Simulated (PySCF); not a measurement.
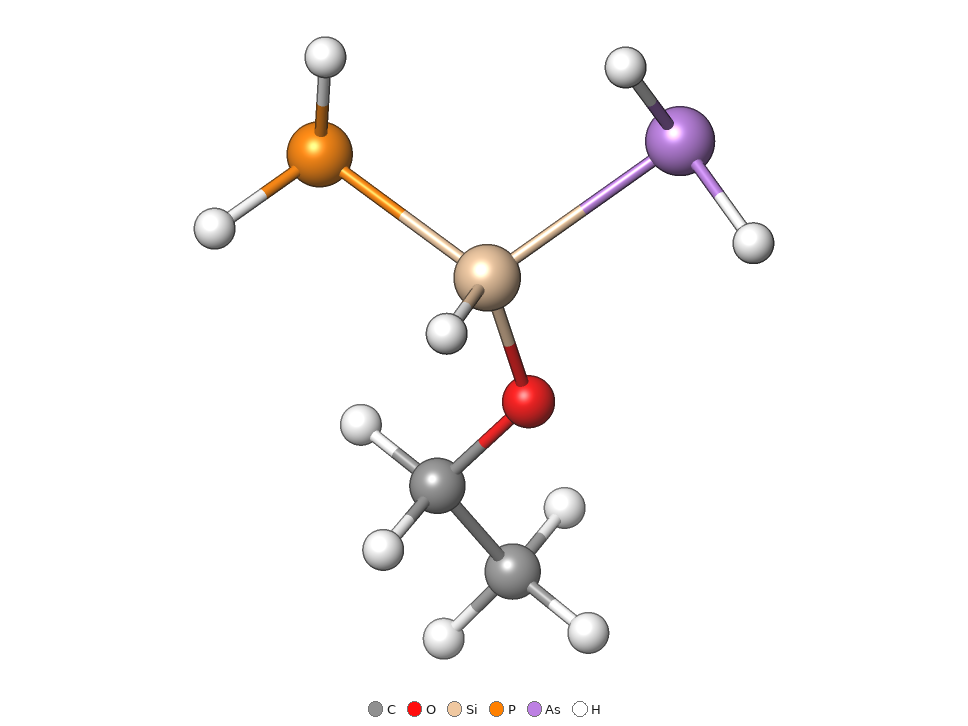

Computed geometry: PBE0-D3(BJ)/def2-SVP optimisation. No frequency run is at hand to confirm it as a minimum.

Give the structural formula.

SMILES: CCO[Si@H](P)[AsH2]

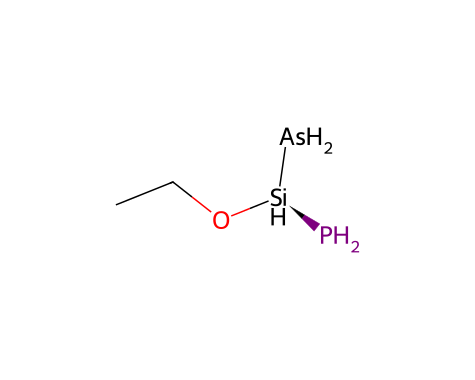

The PBE0-D3(BJ)/def2-SVP geometry optimisation behind this (16 atoms in its input) took 2.5 min of wall time on one thread (processor not recorded).
